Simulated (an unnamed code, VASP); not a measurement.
**Cross-check of BiN between VASP and the unnamed code**

One calculation is typed for both programs; each brings its own data sets and cutoff. How far apart do they land? The cell is invented: As first built, before any earlier steps moved the atoms: it takes the LuN structure with some of its atoms replaced by other elements, volume scaled by an estimate. It may not be a known or stable phase. The cell comes out of the VASP series on this material, whose earlier steps may have relaxed, scaled or displaced it; both programs get it as it stands.

Calculated with the unnamed code; plane waves, with VASP 6.6.1 beside it; band structure at LDA, band structure at PBE, spin-orbit coupling and band structure at r2SCAN, spin-orbit coupling.

### Step 1. The structure

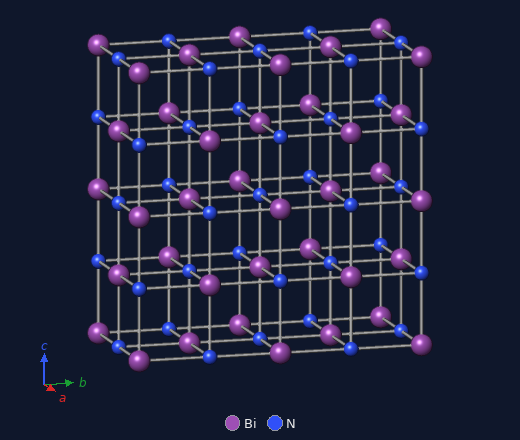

The cell as given, slightly off an axis (bismuth purple, nitrogen blue). 1×2×2 cells are drawn. This picture shows the conventional cell, with its axes. Some periodic images of atoms are drawn too.

### Step 2. VASP: band structure, LDA

The same path points are solved in both programs, so levels can be compared one by one.

Lines of VASP's logs that name or quote its potential files are left out.

INCAR

```
SYSTEM = BiN
PREC = Accurate
ENCUT = 520
EDIFF = 1E-06
NELM = 100
ISMEAR = 0
SIGMA = 0.02
LREAL = .FALSE.
ALGO = Normal
GGA = CA
NBANDS = 22
LORBIT = 11
LWAVE = .FALSE.
LCHARG = .FALSE.
KPAR = 4
```

POSCAR

```
BiN
1.0
    0.0000000000      2.5735446719      2.5735446719
    2.5735446719      0.0000000000      2.5735446719
    2.5735446719      2.5735446719      0.0000000000
Bi N
1 1
Direct
    0.0000000000      0.0000000000      0.0000000000
    0.5000000000      0.5000000000      0.5000000000
```

KPOINTS

```
Automatic mesh
0
Gamma
5 5 5
0 0 0
```

KPOINTS_OPT

```
Line mode
16
Line-mode
Reciprocal
  0.00000000   0.00000000   0.00000000 GAMMA
  0.50000000   0.00000000   0.50000000 X

  0.50000000   0.00000000   0.50000000 X
  0.50000000   0.25000000   0.75000000 W

  0.50000000   0.25000000   0.75000000 W
  0.37500000   0.37500000   0.75000000 K

  0.37500000   0.37500000   0.75000000 K
  0.00000000   0.00000000   0.00000000 GAMMA

  0.00000000   0.00000000   0.00000000 GAMMA
  0.50000000   0.50000000   0.50000000 L

  0.50000000   0.50000000   0.50000000 L
  0.62500000   0.25000000   0.62500000 U

  0.62500000   0.25000000   0.62500000 U
  0.50000000   0.25000000   0.75000000 W

  0.50000000   0.25000000   0.75000000 W
  0.50000000   0.50000000   0.50000000 L

  0.50000000   0.50000000   0.50000000 L
  0.37500000   0.37500000   0.75000000 K

  0.62500000   0.25000000   0.62500000 U
  0.50000000   0.00000000   0.50000000 X
```

The projector-augmented-wave data sets are Bi_d and N (PBE family, release 64).

On the command line:

```console
$ mpirun -np 4 vasp_std
```

Numbers of over 12 decimals in the logs are rounded to 6 here.

What it wrote:

```text
[banner, memory and clock lines left out]
running    4 mpi-ranks, on    1 nodes
 distrk:  each k-point on    1 cores,    4 groups
 distr:  one band on    1 cores,    1 groups

 POSCAR found type information on POSCAR BiN
 POSCAR found :  2 types and       2 ions
|                                                                             |
|               ----> ADVICE to this user running VASP <----                  |
|                                                                             |
|     You enforced a specific xc type in the INCAR file but a different       |
|     [... a line on the potential file left out ...]
|     I HOPE YOU KNOW WHAT YOU ARE DOING!                                     |
|                                                                             |

 LDA part: xc-table for (Slater(with rela. corr.)+CA(PZ))
 , standard interpolation
 POSCAR, INCAR and KPOINTS ok, starting setup
 FFT: planning ... GRIDC
 FFT: planning ... GRID_SOFT
 FFT: planning ... GRID
 WAVECAR not read
 entering main loop
       N       E                     dE             d eps       ncg     rms          rms(c)
DAV:   1     0.184172716774E+03    0.18417E+03   -0.10218E+04   462   0.112E+03
DAV:   2     0.890572759451E+00   -0.18328E+03   -0.17301E+03   480   0.356E+02
DAV:   3    -0.139210087427E+02   -0.14812E+02   -0.14692E+02   506   0.901E+01
DAV:   4    -0.142700424530E+02   -0.34903E+00   -0.34883E+00   532   0.137E+01
DAV:   5    -0.142800929745E+02   -0.10051E-01   -0.10050E-01   614   0.226E+00    0.763E+00
DAV:   6    -0.127440368531E+02    0.15361E+01   -0.15018E+01   680   0.176E+01    0.449E+00
DAV:   7    -0.124173840751E+02    0.32665E+00   -0.15423E+00   540   0.521E+00    0.161E+00
DAV:   8    -0.124377851442E+02   -0.20401E-01   -0.45119E-01   512   0.348E+00    0.200E+00
DAV:   9    -0.123959786244E+02    0.41807E-01   -0.97921E-02   536   0.162E+00    0.302E-01
DAV:  10    -0.123961628485E+02   -0.18422E-03   -0.21003E-03   518   0.276E-01    0.163E-01
DAV:  11    -0.123961544014E+02    0.84471E-05   -0.71542E-05   600   0.831E-02    0.391E-02
DAV:  12    -0.123961571116E+02   -0.27103E-05   -0.44157E-06   526   0.158E-02    0.235E-02
DAV:  13    -0.123961524360E+02    0.46756E-05   -0.73049E-06   530   0.125E-02    0.284E-03
DAV:  14    -0.123961523835E+02    0.52496E-07   -0.32635E-07   328   0.364E-03
   1 F= -.12396152E+02 E0= -.12396152E+02  d E =-.732688E-15
 Start KPOINTS_OPT (optional k-point list driver)
k-point batch [1-10\160]
       N       E                     dE             ncg
DAV:   1     0.793827373334E+03   -0.14770E+04      448
DAV:   2    -0.106306300137E+04   -0.18569E+04      484
DAV:   3    -0.121900323878E+04   -0.15594E+03      494
DAV:   4    -0.122274686388E+04   -0.37436E+01      526
DAV:   5    -0.122284732579E+04   -0.10046E+00      580
DAV:   6    -0.122285027999E+04   -0.29542E-02      582
DAV:   7    -0.122285035360E+04   -0.73613E-04      588
DAV:   8    -0.122285035396E+04   -0.35883E-06      396
[...]
k-point batch [151-160\160]
       N       E                     dE             ncg
DAV:   1     0.592521963708E+03   -0.74821E+04      446
DAV:   2    -0.119453102594E+04   -0.17871E+04      510
DAV:   3    -0.133727856624E+04   -0.14275E+03      538
DAV:   4    -0.134044623022E+04   -0.31677E+01      602
DAV:   5    -0.134052043206E+04   -0.74202E-01      546
DAV:   6    -0.134052379387E+04   -0.33618E-02      620
DAV:   7    -0.134052399738E+04   -0.20351E-03      602
DAV:   8    -0.134052399808E+04   -0.70305E-06      540
```

Hardware: 4 MPI ranks of AMD EPYC 7R43 (Zen 3), shared host.

Parts of OUTCAR (step 2):

```text
ion  position               nearest neighbor table
   1  0.000  0.000  0.000-   2 2.57   2 2.57   2 2.57   2 2.57   2 2.57   2 2.57
   2  0.500  0.500  0.500-   1 2.57   1 2.57   1 2.57   1 2.57   1 2.57   1 2.57

  LATTYP: Found a face centered cubic cell.
 ALAT       =     5.1470893438

 Subroutine GETGRP returns: Found 48 space group operations
 (whereof 48 operations were pure point group operations)

The static configuration has the point symmetry O_h .

 Found     10 irreducible k-points:

   k-points           NKPTS =     10   k-points in BZ     NKDIM =     10   number of bands    NBANDS=     22

   dimension x,y,z NGX =    28 NGY =   28 NGZ =   28
   dimension x,y,z NGXF=    56 NGYF=   56 NGZF=   56

   ENCUT  =  520.0 eV  38.22 Ry    6.18 a.u.   6.77  6.77  6.77*2*pi/ulx,y,z

   NELECT =      20.0000    total number of electrons

 k-points in reciprocal lattice and weights: Automatic mesh
   0.00000000  0.00000000  0.00000000       0.008
   0.20000000  0.00000000  0.00000000       0.064
   0.40000000  0.00000000  0.00000000       0.064
   0.20000000  0.20000000  0.00000000       0.048
   0.40000000  0.20000000  0.00000000       0.192
  -0.40000000  0.20000000  0.00000000       0.192
  -0.20000000  0.20000000  0.00000000       0.096
   0.40000000  0.40000000  0.00000000       0.048
  -0.40000000  0.40000000  0.00000000       0.096
  -0.40000000  0.40000000  0.20000000       0.192

 average (electrostatic) potential at core
       1-102.4654       2 -59.8823

 E-fermi :   8.3641

 k-point     1 :       0.0000    0.0000    0.0000
  band No.  band energies     occupation
    ...
      6      -7.8467      2.00000
      7       1.1992      2.00000
      8       6.2240      2.00000
      9       6.2240      2.00000
     10       6.2240      2.00000
     11      14.4570      0.00000
     12      14.4570      0.00000
     13      14.4570      0.00000
     14      17.3512      0.00000
     15      17.8060      0.00000
    ...

 k-point     2 :       0.2000    0.0000    0.0000
  band No.  band energies     occupation
    ...
      6      -7.2662      2.00000
      7      -0.0558      2.00000
      8       6.3797      2.00000
      9       6.3797      2.00000
     10       6.8714      2.00000
     11      11.4817      0.00000
     12      12.9050      0.00000
     13      12.9050      0.00000
     14      16.2632      0.00000
     15      18.9106      0.00000
    ...

 k-point     3 :       0.4000    0.0000    0.0000
  band No.  band energies     occupation
    ...
      6      -5.7173      2.00000
      7      -2.4509      2.00000
      8       6.7379      2.00000
      9       6.7379      2.00000
     10       7.4524      2.00000
     11       9.2482      0.00000
     12      11.0772      0.00000
     13      11.0772      0.00000
     14      17.0161      0.00000
     15      21.2997      0.00000
    ...

  Total       -1.6732349     -1.6732349     -1.6732349      0.0000000      0.0000000     -0.0000000
  in kB      -78.6397945    -78.6397945    -78.6397945      0.0000000      0.0000000     -0.0000000
  external PRESSURE =     -78.6397945 kB  Pullay stress =       0.0000000 kB

  energy-cutoff  :      520.00
  volume of cell :       34.09
      direct lattice vectors                 reciprocal lattice vectors
     0.000000000  2.573544672  2.573544672    -0.194284562  0.194284562  0.194284562
     2.573544672  0.000000000  2.573544672     0.194284562 -0.194284562  0.194284562
     2.573544672  2.573544672  0.000000000     0.194284562  0.194284562 -0.194284562

 POSITION                                       TOTAL-FORCE (eV/Angst)
 -----------------------------------------------------------------------------------
      0.00000      0.00000      0.00000         0.000000      0.000000      0.000000
      2.57354      2.57354      2.57354        -0.000000     -0.000000     -0.000000
 -----------------------------------------------------------------------------------
    total drift:                                0.000000      0.000000      0.000000

  FREE ENERGIE OF THE ION-ELECTRON SYSTEM (eV)
  ---------------------------------------------------
  free  energy   TOTEN  =       -12.3961523835 eV

  energy  without entropy=      -12.3961523835  energy(sigma->0) =      -12.39615238

 total charge
# of ion       s       p       d       tot
------------------------------------------
    1        1.617   1.009   9.998  12.624
    2        1.295   2.206   0.000   3.501
--------------------------------------------------
tot          2.912   3.216   9.998  16.125

[... 3 further parts left out ...]
```

The run ends at a pressure of -7.86 GPa.

### Step 3. The unnamed code: band structure, LDA

The unnamed code runs on its default PAW (the set named soft_2) files.

The same cell, functional (in two slightly different forms), mesh and smearing now go to the unnamed code, which takes its cutoff from its data sets.

input.yaml

```yaml
crystal:
  lattice:
    - [0.0, 2.5735446719, 2.5735446719]
    - [2.5735446719, 0.0, 2.5735446719]
    - [2.5735446719, 2.5735446719, 0.0]
  atoms:
    - { symbol: Bi, position: [0.0, 0.0, 0.0] }
    - { symbol: "N", position: [0.5, 0.5, 0.5] }
hamiltonian:
  xc: lda
  pseudopotentials: { kind: paw }
kpoints:
  mp_grid: { grid: [5, 5, 5] }
  band_path:
    path:
      - [0.0, 0.0, 0.0]
      - [0.16667, 0.0, 0.16667]
      - [0.33333, 0.0, 0.33333]
      - [0.5, 0.0, 0.5]
      - [0.5, 0.08333, 0.58333]
      - [0.5, 0.18333, 0.68333]
      - [0.5, 0.25, 0.75]
      - [0.45, 0.3, 0.75]
      - [0.40833, 0.34167, 0.75]
      - [0.35, 0.35, 0.7]
      - [0.225, 0.225, 0.45]
      - [0.075, 0.075, 0.15]
      - [0.03333, 0.03333, 0.03333]
      - [0.23333, 0.23333, 0.23333]
      - [0.4, 0.4, 0.4]
      - [0.51667, 0.46667, 0.51667]
      - [0.55833, 0.38333, 0.55833]
      - [0.60833, 0.28333, 0.60833]
      - [0.60833, 0.25, 0.64167]
      - [0.55833, 0.25, 0.69167]
      - [0.51667, 0.25, 0.73333]
      - [0.5, 0.3, 0.7]
      - [0.5, 0.38333, 0.61667]
      - [0.5, 0.45, 0.55]
      - [0.5, 0.48333, 0.51667]
      - [0.475, 0.475, 0.55]
      - [0.425, 0.425, 0.65]
      - [0.38333, 0.38333, 0.73333]
      - [0.59167, 0.18333, 0.59167]
      - [0.55, 0.1, 0.55]
      - [0.5, 0.0, 0.5]
    npoints: 1
scf:
  occupations: { method: gaussian, width: 0.02 }
  n_extra_bands: 7
output:
  forces: true
  stress: true
  eigenvalues: true
```

On the command line:

```console
$ dft run input.yaml --threads 2 --pin off --max-ram 4608MiB --backend cpu --events-out ev --progress --plain --runs-dir out
```

What it wrote:

```text
scf.n_extra_bands = 7 over 10 filled bands (N_el = 20.0): the run solves 17 bands
Engine: dft, aarch64-unknown-linux-gnu
Pseudopotentials: kind: paw
Pseudopotential: Bi, paw, valence charge 15, recommended cutoff 420 eV (normal), Bi.paw
Pseudopotential: N, paw, valence charge 5, recommended cutoff 420 eV (normal), N.paw
Functional definition: SPW92
  exchange = slater_x
  correlation = pw_c
Crystal: 2 atoms, lattice volume = 34.090 Å³
Basis set: ecut = 420 eV, 645 PW (Γ)
Bands: 17, of which v1, the nominal top of the filled ones, is band 10 counted from 1 (9 counted from 0)
Symmetry: 48 space group operations
Space group: Fm-3m (ITA 225), of the structure as read, at distance tolerance 3.2e-5 Å
k-points: 10 of 125
Non-local potential: Bi, projectors of the file, l = 0: 2, l = 1: 2, l = 2: 2, l = 3: 2
Non-local potential: N, projectors of the file, l = 0: 2, l = 1: 2, l = 2: 1
PAW form: soft (Blöchl's): semilocal exchange-correlation on the pseudo side does not see the compensation charge
PAW frozen core: Bi, regenerated for the run's functional, and the local potential with it (the file was generated under x = pbe(κ = 0.804, μ = 0.219515), c = pbe(β = 0.066725))
PAW frozen core: N, regenerated for the run's functional, and the local potential with it (the file was generated under x = pbe(κ = 0.804, μ = 0.219515), c = pbe(β = 0.066725))
PAW one-centre angular grid: Bi, 590 points (default); XC on 64 Gauss nodes
PAW one-centre angular grid: N, 110 points (default); XC on 64 Gauss nodes
Initial density: superposition of atomic densities (neutral atoms: chi_scale 0, normalization atom), corrected by the library's trained network
Initial wavefunctions: pseudopotential atomic-orbital guess
Functional: x = slater, c = lda
SCF iter   1: F=—  HF=-12458.420785 eV  |F-HF|=—  |Δ(HF+E_count)|=         —  Δρ=1.70e-2  dr2=1.33e-1  ethr=1.77e-3  ⟨swp⟩=5.9  Hψ=847  notcnv=0
preconditioner: auto → none  [insulator: Δε(μ)=0.651 eV  Ē_g=23.198 eV  σ=0.020 eV  W_gap=1.00  n_scr=14 (ndim 8)  ℏωp=28.4 eV  f_vac=0.000  D(μ)=0.00/eV (n_scr^D=0)  ε∞_Penn≈2.5]
SCF iter   2: F=—  HF=-12458.398111 eV  |F-HF|=—  |Δ(HF+E_count)|=   2.27e-2  Δρ=7.67e-3  dr2=2.91e-2  ethr=6.65e-4  ⟨swp⟩=1.7  Hψ=266  notcnv=0  defer=2
SCF iter   3: F=—  HF=-12458.392040 eV  |F-HF|=—  |Δ(HF+E_count)|=   6.07e-3  Δρ=7.55e-4  dr2=1.55e-4  ethr=1.45e-4  ⟨swp⟩=2.0  Hψ=200  notcnv=0  defer=21
SCF iter   4: F=—  HF=-12458.392051 eV  |F-HF|=—  |Δ(HF+E_count)|=   1.13e-5  Δρ=1.30e-4  dr2=3.02e-6  ethr=7.77e-7  ⟨swp⟩=2.6  Hψ=204  notcnv=0  defer=25
SCF iter   5: F=—  HF=-12458.392044 eV  |F-HF|=—  |Δ(HF+E_count)|=   7.52e-6  Δρ=2.71e-5  dr2=1.24e-7  ethr=1.51e-8  ⟨swp⟩=2.0  Hψ=237  notcnv=0  defer=25
SCF iter   6: F=-12458.392044 eV  HF=-12458.392044 eV  |F-HF|=2.35e-9  |Δ(HF+E_count)|=   1.42e-8  Δρ=2.89e-6  dr2=2.16e-9  ethr=5.00e-10  ⟨swp⟩=9.6  Hψ=849  notcnv=0
SCF 1 converged in 6 iterations: F = -12458.392044 eV  dr2 = 2.16e-9
  greatest PAW one-centre occupation: 0.991 electrons in one spin orbital (limit 2), on the Bi atom at site 0 (counted from 0), in its partial waves of l = 2
NSCF: frozen V_eff on 31 k-points
SCF converged after 6 iterations
Free energy (F): -12458.392044 eV
Harris-Foulkes:  -12458.392044 eV  (|F-HF|=2.35e-9)
Internal energy: -12458.392044 eV  (E = F + TS)
E sigma→0 (E₀):  -12458.392044 eV
Fermi energy:    12.785767 eV
--- Per-component energies (eV) ---
  E_band       = -44.427672
  E_kinetic    = 426.797585
  E_local      = -1418.784169  (includes V_loc(G=0)·N_el)
  E_nonlocal   = 613.995904
  E_hartree    = 430.965636
  E_xc         = -209.921358
  E_vxc        = -220.409599  (∫ρ·V_xc dr)
  E_paw        = -10469.527466  (= ΣΔE_a)
  E_vpaw       = -307.956847  (= ΣTr[D̂ρ^β])
  E_aug_tail   = -0.000444  (compensation charges beyond the density's cutoff)
  E_ewald      = -1831.992893
  E_core_change = 0.075159  (= ΣΔE_core)
  E_smearing   = -0.000000  (= −TS)
  E_closure    = -0.000000  (closes the sum)
  Σ components = -12458.392044   (vs F -12458.392044, Δ=0.00e0)
--- Forces (eV/Å), atoms counted from 1 ---
  atom   1  Bi    -0.00000000     0.00000000     0.00000000
  atom   2  N      0.00000000     0.00000000     0.00000000
  max |Σ_I F_I| component: 1.28e-29 eV/Å
--- Stress (GPa, compression-positive) ---
       -8.282150       0.000000       0.000000
        0.000000      -8.282150       0.000000
        0.000000       0.000000      -8.282150
  P = ⅓ Tr σ = -8.2821 GPa (-82.821 kbar)
--- Band table (eV; the first three rows and the last of 10) ---
  k-point 0: bands = [... 6 lower, 5.2560, 10.3271, 10.3271, 10.3271, 18.5340, 18.5340, 18.5340, 21.4525, ... 3 higher]
  k-point 1: bands = [... 6 lower, 4.0082, 10.4826, 10.4826, 10.9667, 15.5686, 16.9913, 16.9913, 20.3660, ... 3 higher]
  k-point 2: bands = [... 6 lower, 1.6175, 10.8415, 10.8415, 11.5496, 13.3291, 15.1681, 15.1681, 21.1209, ... 3 higher]
  k-point 9: bands = [... 6 lower, 2.1653, 7.5676, 7.5862, 11.4531, 14.6642, 16.7175, 16.8398, 21.5448, ... 3 higher]
```

It took 0.56 s on 2 threads of Arm Neoverse V2, shared host; peak memory 0.26 GiB; 0.93 s of CPU time.

### Step 4. Comparison

Known differences besides the PAW data sets themselves: the two LDA forms differ slightly; the cutoff is 420 eV in the unnamed code and 520 eV in VASP; the unnamed code makes its cores anew for this functional, VASP keeps those of its PBE data sets. Total energies have different zeros and are not compared.

The two programs side by side:

```
                     quantity  unnamed  VASP  difference
               pressure (GPa)   -8.28  -7.86       -0.42
gap over the path points (eV)   0.021  0.041      -0.019
```

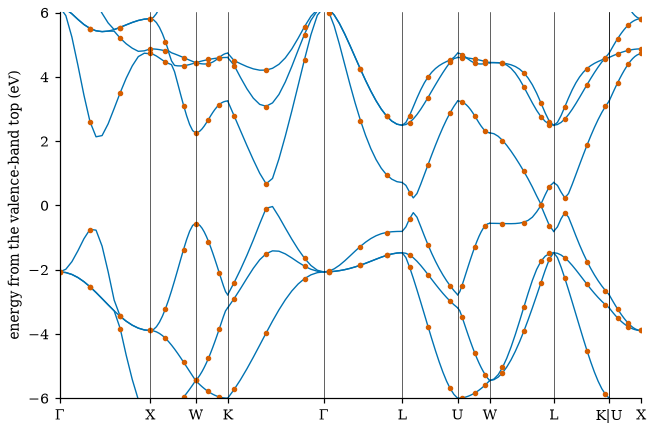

Bands from VASP (lines) and levels from the unnamed code (dots). Dots without a line are higher empty bands that the VASP plot leaves out.

Levels at points of the path, from each program's valence-band top (eV; 4 filled, then empty):

| k (reciprocal lattice) | unnamed code | VASP |
| --- | --- | --- |
| 0.000 0.000 0.000 | -7.14 -2.06 -2.06 -2.06 6.14 6.14 6.14 | -7.09 -2.07 -2.07 -2.07 6.17 6.17 6.17 |
| 0.167 0.000 0.167 | -8.06 -2.53 -2.53 -0.75 2.59 5.50 5.50 | -8.02 -2.53 -2.53 -0.74 2.61 5.51 5.51 |
| 0.333 0.000 0.333 | -8.99 -3.83 -3.45 -3.45 3.51 5.22 5.53 | -8.95 -3.83 -3.45 -3.45 3.51 5.21 5.54 |
| 0.500 0.000 0.500 | -8.90 -6.63 -3.89 -3.89 4.74 4.87 5.80 | -8.85 -6.64 -3.89 -3.89 4.72 4.87 5.81 |
| 0.500 0.083 0.583 | -9.26 -6.49 -4.13 -3.21 4.47 4.81 5.08 | -9.21 -6.50 -4.13 -3.21 4.47 4.81 5.10 |
| 0.500 0.183 0.683 | -9.98 -5.96 -4.87 -1.37 3.10 4.35 4.60 | -9.93 -5.96 -4.88 -1.36 3.11 4.35 4.60 |
| 0.500 0.250 0.750 | -10.16 -5.44 -5.44 -0.56 2.25 4.45 4.45 | -10.12 -5.45 -5.45 -0.56 2.26 4.45 4.45 |
| 0.450 0.300 0.750 | -10.17 -5.79 -4.75 -1.12 2.67 4.42 4.54 | -10.12 -5.79 -4.75 -1.12 2.68 4.42 4.54 |
| 0.408 0.342 0.750 | -10.19 -5.95 -3.85 -2.09 3.13 4.59 4.60 | -10.14 -5.96 -3.85 -2.09 3.14 4.59 4.60 |
| 0.350 0.350 0.700 | -10.47 -5.72 -2.90 -2.41 2.79 4.35 4.51 | -10.42 -5.73 -2.90 -2.40 2.79 4.36 4.51 |

Among the levels compared (up to four filled and three empty ones at each point), filled levels agree within 52 meV and empty ones within 24 meV. The unnamed code's pressure holds a Pulay correction of 0.37 GPa; VASP's holds none.

(Part 1 of 3 ends here.)

[Lines on the potential files, build, host, timing and source positions are cut from VASP's logs without a mark.]

[Logs are printed without paths, hosts, clocks, repeated set-up lines and the standing remarks that a program may print on its own settings, such as how far it seeks lower states.]

[Hosts, paths, dates, database ids (printed as entryN), source tags and the programs' standing remarks are cut or masked in the printed files.]
